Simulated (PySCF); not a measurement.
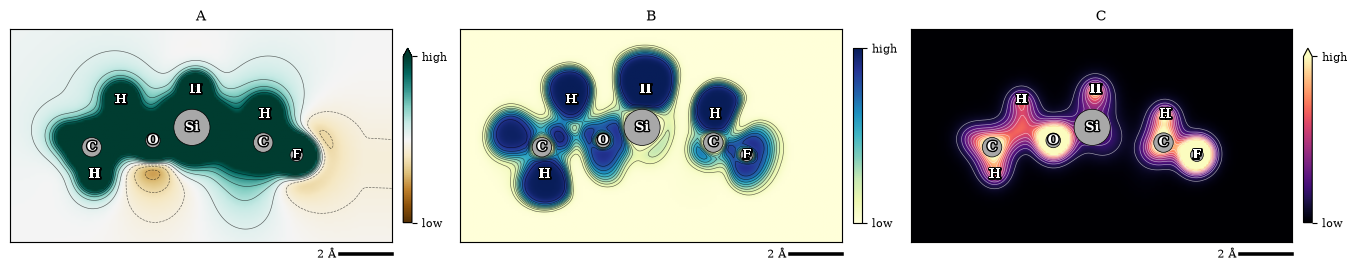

C$_{5}$H$_{11}$FO$_{3}$Si: 3 fields on the plane of atoms F8, C7 and H19, with unlabelled colour scales. Grey discs cover the atomic cores.

Geometry: GFN2-xTB.

Level of theory: PySCF, PBE0/pcSseg-1, SCF density, gas phase, non-relativistic.

```xyz
21

C     3.7878    0.5009   -0.0560
C     2.6352   -0.4736    0.1256
O     1.4310    0.2379    0.2150
Si   -0.0384   -0.3427    0.4487
O    -0.8896    0.9290    0.9921
C    -2.2046    1.1257    0.5769
C    -2.8155   -0.1464   -0.0003
F    -4.1247    0.0977   -0.3482
C    -2.0548   -0.6262   -1.2313
O    -0.7099   -0.8672   -0.9456
H     3.6423    1.0777   -0.9649
H     3.8282    1.1860    0.7860
H     4.7264   -0.0419   -0.1223
H     2.5832   -1.1683   -0.7193
H     2.7675   -1.0621    1.0404
H    -0.0902   -1.4332    1.4218
H    -2.2356    1.9145   -0.1851
H    -2.7932    1.4542    1.4414
H    -2.8241   -0.9306    0.7649
H    -2.1265    0.1389   -2.0144
H    -2.5033   -1.5533   -1.6071
```

**Which field does each panel show? The fields are: electron density, electron localisation function and electrostatic potential.**

Panel A: electrostatic potential (strongly positive close to the atoms, with negative regions outside electron-rich atoms). Panel B: electron localisation function. Panel C: electron density. From the grid: C–F (1.38 Å): the density is about 2.1 e/Å³ at the midpoint, with its minimum of 1.7 e/Å³ about 0.5 Å from C; the ELF peaks at about 0.85 between the atoms (a shared but strongly polarised pair). Si–O (1.60 Å): ρ at the midpoint is about 1.3 e/Å³; the ELF peaks at about 0.85 between the atoms: a short, strongly polar bond.

Cost: the PBE0/pcSseg-1 NMR shielding run behind this (21 atoms in its input) needed 1.9 min of wall time on one thread of Arm Neoverse N1, with a peak memory of 1 GiB. The host was shared with other jobs, which can slow a run.
